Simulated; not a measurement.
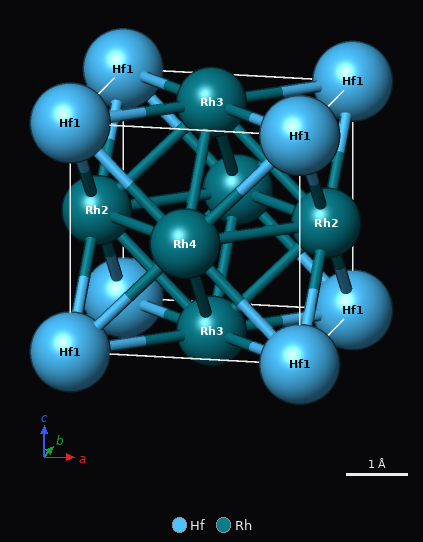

**Figure 1.** The input geometry (ball-and-stick view of the cell of the calculation, seen slightly off an axis; atoms are numbered from 1 in the order of the input). An atom can appear more than once, as a periodic image. Near neighbours in the periodic cell (some may lie outside the picture): Hf has 12 Rh at 2.77 Å; Rh has 4 Hf at 2.77 Å and 8 Rh at 2.77 Å.

**Single-point calculation, with input and output: HfRh₃**

HfRh₃ (Pm-3m, 4 atoms in the cell), computed with DFT, PBE, plane waves, PAW, no spin polarisation.

The structure was built on a prototype by a generator; it need not be a known phase. Figures and captions count atoms from 1; the log counts them from 0 in places.

### Input
```yaml
crystal:
  lattice:
    - [3.9110011543, 0.0, 0.0]
    - [0.0, 3.9110011543, 0.0]
    - [0.0, 0.0, 3.9110011543]
  atoms:
    - { symbol: Hf, position: [0.0, 0.0, 0.0] }
    - { symbol: Rh, position: [0.0, 0.5, 0.5] }
    - { symbol: Rh, position: [0.5, 0.5, 0.0] }
    - { symbol: Rh, position: [0.5, 0.0, 0.5] }
basis:
  ecutwfc: 420
  ecutrho_ratio: 4
kpoints:
  mp_grid: { grid: [10, 10, 10] }
hamiltonian:
  xc: pbe
scf:
  occupations: { method: gaussian, width: 0.05 }
  eigensolver: { kind: davidson }
output:
  forces: true
  stress: true
```

Hardware: 4 threads of Arm Neoverse V1, 24 GiB of memory available, shared host.

Launched with:
```bash
dft run input.yaml --threads 4 --pin off --max-ram 9216MiB --backend cpu --events-out ev --progress --plain --runs-dir out
```

### Log
```
Engine: dft, aarch64-unknown-linux-gnu
Pseudopotentials: kind: paw
Pseudopotential: Hf, paw, valence charge 26, recommended cutoff 420 eV (normal), Hf.paw
Pseudopotential: Rh, paw, valence charge 17, recommended cutoff 420 eV (normal), Rh.paw
Functional definition: PBE
  parameter kappa = 0.804
  parameter beta = 0.06672455060314922
  exchange = pbe_x(kappa = kappa, mu = beta*pi^2/3)
  correlation = pbe_c(beta = beta)
Crystal: 4 atoms, lattice volume = 59.822 Å³
Basis set: ecut = 420 eV, 1189 PW (Γ), exchange–correlation on 54×54×54 points (8 copies of the dense FFT grid, shifted against one another)
Bands: 47, of which v1, the nominal top of the filled ones, is band 39 counted from 1 (38 counted from 0)
Symmetry: 48 space group operations
Space group: Pm-3m (ITA 221), of the structure as read, at distance tolerance 3.9e-5 Å
k-points: 56 of 1000
Non-local potential: Hf, projectors of the file, l = 0: 3, l = 1: 2, l = 2: 2, l = 3: 3
Non-local potential: Rh, projectors of the file, l = 0: 3, l = 1: 2, l = 2: 2, l = 3: 1
PAW form: soft (Blöchl's): semilocal exchange-correlation on the pseudo side does not see the compensation charge
PAW one-centre angular grid: Hf, 590 points (default); XC on 64 Gauss nodes
PAW one-centre angular grid: Rh, 590 points (default); XC on 64 Gauss nodes
Initial density: superposition of atomic densities (neutral atoms: chi_scale 0, normalization atom), corrected by the library's trained network
Initial wavefunctions: pseudopotential atomic-orbital guess
Functional: x = pbe(κ = 0.804, μ = 0.2195149727645171), c = pbe(β = 0.06672455060314922)
SCF iter   1: F=—  HF=-34932.904376 eV  |F-HF|=—  |Δ(HF+E_count)|=         —  Δρ=8.94e-3  dr2=9.78e-3  ethr=1.77e-3  ⟨swp⟩=5.9  Hψ=10113  notcnv=0
preconditioner: auto → Kerker (q_TF=auto, 2.846 Å⁻¹)  [metal: Δε(μ)=0.034 eV  Ē_g=12.182 eV  σ=0.050 eV  W_gap=0.36  n_scr=26 (ndim 8)  ℏωp=34.3 eV  f_vac=0.000  D(μ)=2.65/eV (n_scr^D=26)]
SCF iter   2: F=—  HF=-34932.904103 eV  |F-HF|=—  |Δ(HF+E_count)|=   2.72e-4  Δρ=4.64e-3  dr2=3.02e-3  ethr=1.27e-5  ⟨swp⟩=3.0  Hψ=5777  notcnv=0
iter 3 solved again at ethr=1.96e-7 eV; its pass at ethr=3.92e-6 eV (dr2=1.51e-4 eV) is discarded
SCF iter   3: F=—  HF=-34932.903625 eV  |F-HF|=—  |Δ(HF+E_count)|=   4.78e-4  Δρ=4.79e-4  dr2=1.46e-4  ethr=1.96e-7  ⟨swp⟩=3.0  Hψ=10101  notcnv=0
SCF iter   4: F=—  HF=-34932.903576 eV  |F-HF|=—  |Δ(HF+E_count)|=   4.87e-5  Δρ=2.94e-4  dr2=3.68e-5  ethr=1.89e-7  ⟨swp⟩=4.0  Hψ=5855  notcnv=0
SCF iter   5: F=—  HF=-34932.903617 eV  |F-HF|=—  |Δ(HF+E_count)|=   4.10e-5  Δρ=1.05e-4  dr2=6.88e-6  ethr=4.78e-8  ⟨swp⟩=3.0  Hψ=5175  notcnv=0
SCF iter   6: F=—  HF=-34932.903616 eV  |F-HF|=—  |Δ(HF+E_count)|=   1.22e-6  Δρ=2.73e-5  dr2=5.84e-7  ethr=8.93e-9  ⟨swp⟩=3.0  Hψ=5119  notcnv=0
SCF iter   7: F=-34932.903616 eV  HF=-34932.903616 eV  |F-HF|=1.74e-8  |Δ(HF+E_count)|=   7.23e-8  Δρ=7.18e-6  dr2=2.80e-8  ethr=7.58e-10  ⟨swp⟩=3.0  Hψ=5105  notcnv=0
SCF 1 converged in 7 iterations: F = -34932.903616 eV  dr2 = 2.80e-8
  Residual-converged pass: ⟨swp⟩=3.0  Hψ=6488  notcnv=0  max |occ|·‖R‖ = 6.4e-6 eV (tolerance 6.7e-6 eV)  dr2=2.77e-8  dr2_onsite=2.17e-8  max |Δocc| = 8.9e-10
  greatest PAW one-centre occupation: 1.000 electrons in one spin orbital (limit 2), on the Rh atom at site 3 (counted from 0), in its partial waves of l = 0
```

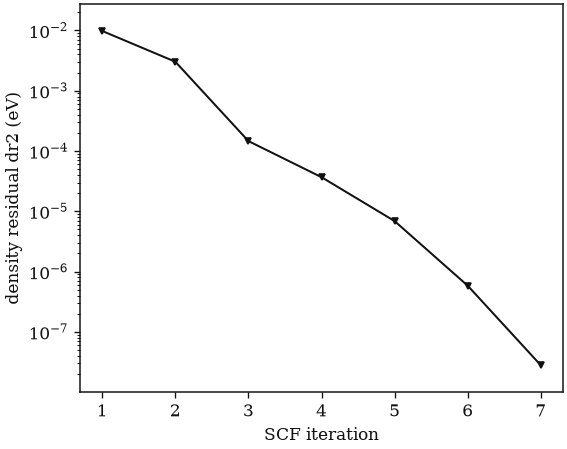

**Figure 2.** Convergence of the self-consistent field: density residual dr2 against the SCF iteration. The residual falls at every step.

```
SCF converged after 7 iterations
Free energy (F): -34932.903616 eV
Harris-Foulkes:  -34932.903616 eV  (|F-HF|=1.74e-8)
Internal energy: -34932.900148 eV  (E = F + TS)
E sigma→0 (E₀):  -34932.901882 eV
Entropy (-TS):   -0.003468 eV (-0.867 meV/atom)
Fermi energy:    22.529622 eV
--- Per-component energies (eV) ---
  E_band       = -107.147857
  E_kinetic    = 2150.492801
  E_local      = -9386.636772  (includes V_loc(G=0)·N_el)
  E_nonlocal   = -178.865596
  E_hartree    = 3904.253654
  E_xc         = -969.041755
  E_vxc        = -1106.217258  (∫ρ·V_xc dr)
  E_paw        = -17690.241481  (= ΣΔE_a)
  E_vpaw       = 605.568317  (= ΣTr[D̂ρ^β])
  E_aug_tail   = 0.002812  (compensation charges beyond the density's cutoff)
  E_ewald      = -12762.863811
  E_smearing   = -0.003468  (= −TS)
  E_closure    = 0.000000  (closes the sum)
  Σ components = -34932.903616   (vs F -34932.903616, Δ=0.00e0)
--- Forces (eV/Å), atoms counted from 1 ---
  atom   1  Hf     0.00000000    -0.00000000    -0.00000000
  atom   2  Rh     0.00000000    -0.00000000     0.00000000
  atom   3  Rh     0.00000000    -0.00000000    -0.00000000
  atom   4  Rh     0.00000000    -0.00000000     0.00000000
  max |Σ_I F_I| component: 2.04e-28 eV/Å
--- Stress (GPa, compression-positive) ---
        6.172972       0.000000       0.000000
       -0.000000       6.172972       0.000000
        0.000000       0.000000       6.172972
  P = ⅓ Tr σ = 6.1730 GPa (61.730 kbar)
```

### Results in brief

- outcome: converged
- space group (tolerance 0.01 Å): Pm-3m (221)
- electrons treated: 77
- free energy: −34932.9036 eV
- Fermi energy: 22.530 eV
- pressure: 6.17 GPa
- largest force (length of the vector): under 0.001 eV/Å
- wall time: 3.1 s (CPU time 11 s)
- peak memory: 0.44 GiB

### Notes

Settings chosen away from the usual ones: scf.eigensolver.kind = "davidson". Spin–orbit coupling is left out, which matters for Hf. The cell is under a pressure of 6.2 GPa at this level, so it is not at its equilibrium volume.
